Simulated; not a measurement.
# States layer by layer in 1T-SbSeI monolayer

The density of states of 1T-SbSeI monolayer, projected onto the atoms of each layer (PBE-D3(BJ), 12 × 12 k-points in the plane). Symbols along the top name the layers, the dashed line is the valence edge. The brightest or darkest 1 % of values share one colour.

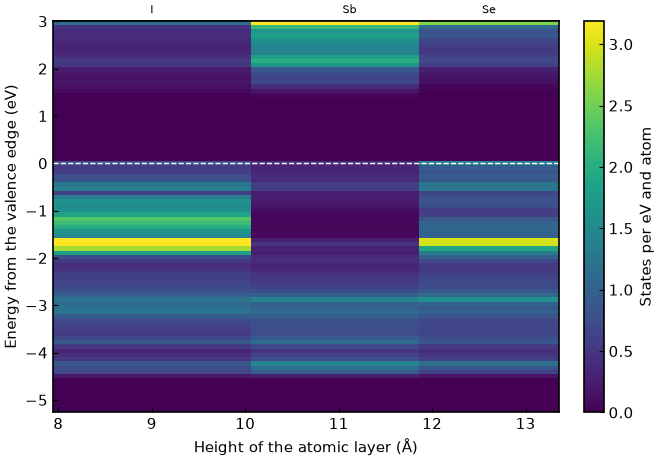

On this mesh of k-points the gap is 1.35 eV, and no layer has states in it. In the top 1 eV of the valence band the I layer at 9.0 Å has the most states per atom (1.06 per eV), in the lowest 1 eV of the conduction band the Sb layer at 11.1 Å (0.88). Only some of the empty bands were computed, so the map stops below the last of them and may lack states near its top. Spin–orbit coupling is left out. Whether such a sheet can be made isn't tested here.

Measured cost: 10 s on 2 threads of Intel Xeon Platinum 8559C (Emerald Rapids), shared host (SCF, bands and DOS, PBE-D3(BJ), SbSeI, 3 atoms, k-mesh 12×12×1, cutoff 420 eV).
